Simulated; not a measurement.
A series of calculations on CH8BNO

### Relaxation

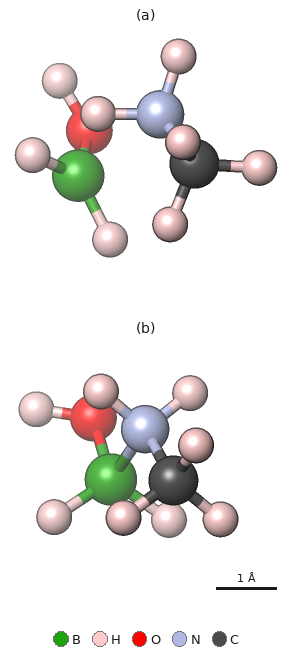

The structure of CH8BNO before (top) and after (bottom) a relaxation, at one scale.

A ball-and-stick model, seen from a free direction.

The run was meant to prepare an end point of a later path (reaction) calculation, from a guessed geometry; whether the relaxed structure still is that end point isn't judged here.

Level of theory: RKS B3LYP/6-31G*.

Input file:
```yaml
crystal:
  periodic: [false, false, false]
  atoms:
    - { symbol: B, position_ang: [-0.054888, -0.531368, -0.13341] }
    - { symbol: H, position_ang: [-0.296471, -0.578666, 1.037741] }
    - { symbol: H, position_ang: [1.063151, -0.413538, -0.536821] }
    - { symbol: O, position_ang: [-1.024504, -0.747604, -1.055932] }
    - { symbol: H, position_ang: [-1.89379, -0.871364, -0.646568] }
    - { symbol: "N", position_ang: [-0.216127, 1.999524, 0.922922] }
    - { symbol: H, position_ang: [-1.053673, 2.578961, 0.916016] }
    - { symbol: C, position_ang: [0.948628, 2.772479, 1.360575] }
    - { symbol: H, position_ang: [1.814297, 2.104726, 1.417619] }
    - { symbol: H, position_ang: [1.176794, 3.5396, 0.612311] }
    - { symbol: H, position_ang: [0.839659, 3.271344, 2.338083] }
    - { symbol: H, position_ang: [-0.397575, 1.212105, 1.571665] }
basis:
  gaussian: { orbitals: "6-31G*" }
hamiltonian:
  xc: b3lyp
relax:
  f_tol: 0.03
  max_steps: 50
```

Run as
```bash
dft run input.yaml --threads 1 --pin off --max-ram 2048MiB --backend cpu --events-out ev --progress --plain --runs-dir out
```

What changed between the two?

Over 20 accepted moves (21 points after the start) the energy falls by 0.581 eV. Largest force component: 0.87 eV/Å at the start, 0.016 eV/Å at the end. The line search rejected the trial step at point 8 of the run, counted from 0. The largest move after the best rigid fit is that of H3, 1.14 Å. By element the largest moves are H 1.14 Å, O 0.78 Å, B 0.75 Å, C 0.43 Å, N 0.37 Å. Some distances before and after: B1–N6 2.747 → 1.712 Å, B1–O4 1.356 → 1.437 Å, B1–H2 1.197 → 1.221 Å, B1–H3 1.194 → 1.217 Å. New bonds form, among them: B1–N6 (2.75 → 1.71 Å). Among the angles between lasting bonds that change: H2–B1–H3 121.6° → 114.7°, H2–B1–O4 121.0° → 117.0°, H3–B1–O4 117.1° → 113.7°.

### Relaxation

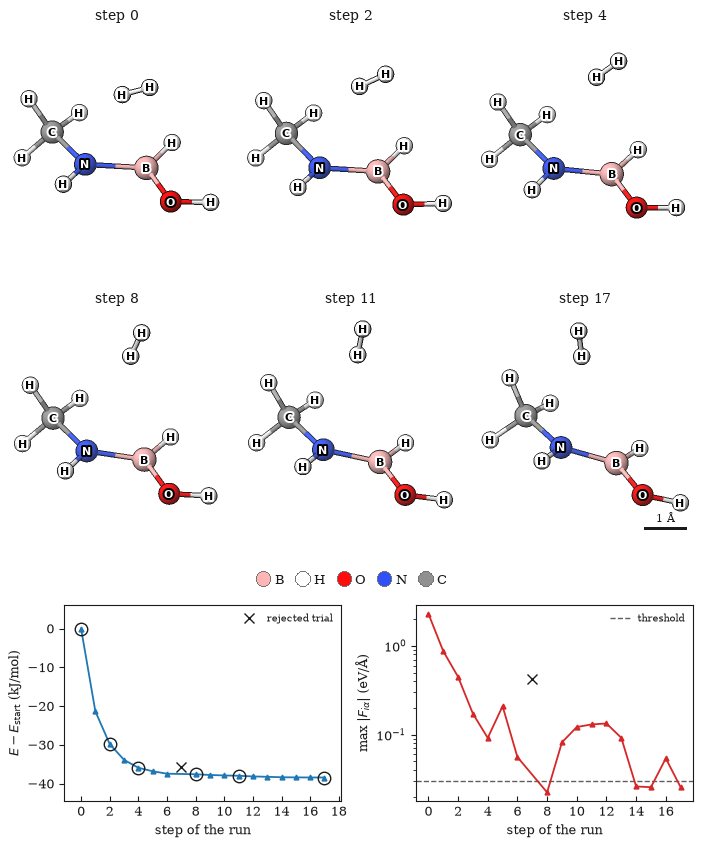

Frames of a relaxation of CH$_{8}$BNO, marked on the history of the run. The picture is a ball-and-stick view, seen at a tilt.

The run was meant to prepare an end point of a later path (reaction) calculation, from a guessed geometry; whether the relaxed structure still is that end point isn't judged here.

Method: RKS B3LYP/6-31G* in the program.

Input
```yaml
crystal:
  periodic: [false, false, false]
  atoms:
    - { symbol: B, position_ang: [-0.150304, 0.491131, -0.106682] }
    - { symbol: H, position_ang: [-0.458197, -0.427761, 2.094602] }
    - { symbol: H, position_ang: [0.894276, -0.090643, -0.170241] }
    - { symbol: O, position_ang: [-1.326911, -0.030621, -0.57942] }
    - { symbol: H, position_ang: [-1.193986, -0.901056, -0.974334] }
    - { symbol: "N", position_ang: [-0.181132, 1.846516, 0.47102] }
    - { symbol: H, position_ang: [-1.068294, 2.324085, 0.570469] }
    - { symbol: C, position_ang: [0.958373, 2.57035, 0.995352] }
    - { symbol: H, position_ang: [1.862981, 1.977289, 0.837363] }
    - { symbol: H, position_ang: [1.104762, 3.536084, 0.492065] }
    - { symbol: H, position_ang: [0.872657, 2.762774, 2.075845] }
    - { symbol: H, position_ang: [-0.408725, 0.278052, 2.098161] }
basis:
  gaussian: { orbitals: "6-31G*" }
hamiltonian:
  xc: b3lyp
relax:
  f_tol: 0.03
  max_steps: 50
```

Command:
```bash
dft run input.yaml --threads 1 --pin off --max-ram 2048MiB --backend cpu --events-out ev --progress --plain --runs-dir out
```

What happens along the run?

Over 16 accepted moves (17 points after the start) the energy falls by 38.4 kJ/mol. Largest force component: 2.3 eV/Å at the start, 0.026 eV/Å at the end. The line search rejected the trial step at point 7 of the run, counted from 0. The forces were under the threshold at step 8 (counted from 0), but the run went on from there. The atom that moves furthest after the best rigid fit is H2 (1.51 Å). By element the largest moves are H 1.51 Å, B 0.39 Å, O 0.35 Å, N 0.19 Å, C 0.14 Å. Near-neighbour distances that change, for instance: B1–N6 1.474 → 1.405 Å, H2–H12 0.708 → 0.745 Å, B1–O4 1.371 → 1.378 Å, B1–H3 1.197 → 1.202 Å. The run took 44 s on 1 thread of Intel(R) Xeon(R) Platinum 8488C (Sapphire Rapids) (shared host), peak memory 0.16 GiB. From step 0 to 2: H2 moves most (0.39 Å), energy −29.8 kJ/mol. From step 2 to 4: H2 moves most (0.39 Å), energy −6.12 kJ/mol. From step 4 to 8: H2 moves most (0.38 Å), energy −1.68 kJ/mol. From step 8 to 11: H2 moves most (0.29 Å), energy −0.39 kJ/mol. From step 11 to 17: H2 moves most (0.37 Å), energy −0.45 kJ/mol.

Limits of the set-up: the start holds two separate molecules, 2.2 Å apart at their closest, whose relative position is a soft coordinate and is computed without a dispersion correction.

### Path

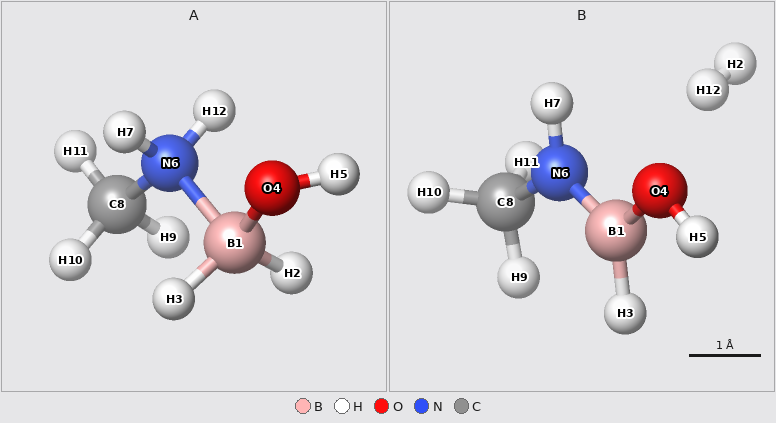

The two relaxed end points of a path for CH8BNO. The picture is a ball-and-stick view, seen from a free direction.

The calculation used an electronic-structure code, RKS B3LYP/6-31G*.

Run with 7 movable images; climbing image; force threshold 0.05 eV/Å; iteration limit 60.

Start:
```xyz
12

B    -0.0172    0.2094   -0.0265
H     0.5019   -0.5119    0.8102
H     0.7333    0.5918   -0.9042
O    -1.3157   -0.1763   -0.5053
H    -1.6662   -0.8999    0.0284
N    -0.2857    1.6610    0.8406
H    -0.7900    2.2735    0.1972
C     0.9352    2.3221    1.3521
H     1.4402    1.6299    2.0290
H     1.5943    2.5188    0.5045
H     0.7106    3.2567    1.8754
H    -0.9351    1.4610    1.6029
```

End:
```xyz
12

B    -0.0952    0.5259   -0.4418
H    -0.8621    0.2961    3.5472
H     0.9465   -0.0095   -0.7131
O    -1.3012    0.0369   -0.8957
H    -1.1788   -0.7615   -1.4236
N    -0.0959    1.6806    0.3579
H    -0.9852    2.1240    0.5598
C     1.0651    2.3684    0.8920
H     1.9658    1.8113    0.6202
H     1.1628    3.3863    0.4887
H     1.0301    2.4409    1.9876
H    -0.7466    0.4367    2.8251
```

> What barrier does the band find between them, and by what path?

Forward barrier 164.4 kJ/mol, backward barrier 214.5 kJ/mol, with image 4 at the top; the reaction energy is −50.0 kJ/mol. Breaking: B1–H2 (1.22 → 1.47 at the top → 4.07 Å), N6–H12 (1.02 → 1.34 at the top → 2.84 Å). Forming: H2–H12 (2.57 → 1.02 at the top → 0.74 Å). The band converged in 15 iterations, with a climbing image at the top. At the top, the vibrational analysis gives one imaginary mode (1573i cm⁻¹), as a transition state must have.

Energies of the converged images:

```json
{"image": "0", "path (Å)": "0.00", "E (kJ/mol)": "0.0"}
{"image": "1", "path (Å)": "1.13", "E (kJ/mol)": "3.3"}
{"image": "2", "path (Å)": "2.26", "E (kJ/mol)": "6.4"}
{"image": "3", "path (Å)": "3.40", "E (kJ/mol)": "10.2"}
{"image": "4", "path (Å)": "4.53", "E (kJ/mol)": "164.4"}
{"image": "5", "path (Å)": "5.54", "E (kJ/mol)": "-10.7"}
{"image": "6", "path (Å)": "6.54", "E (kJ/mol)": "-45.2"}
{"image": "7", "path (Å)": "7.55", "E (kJ/mol)": "-49.3"}
{"image": "8", "path (Å)": "8.56", "E (kJ/mol)": "-50.0"}
```

The geometry at the top of the path:

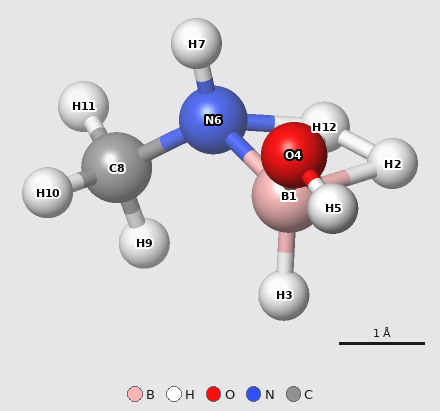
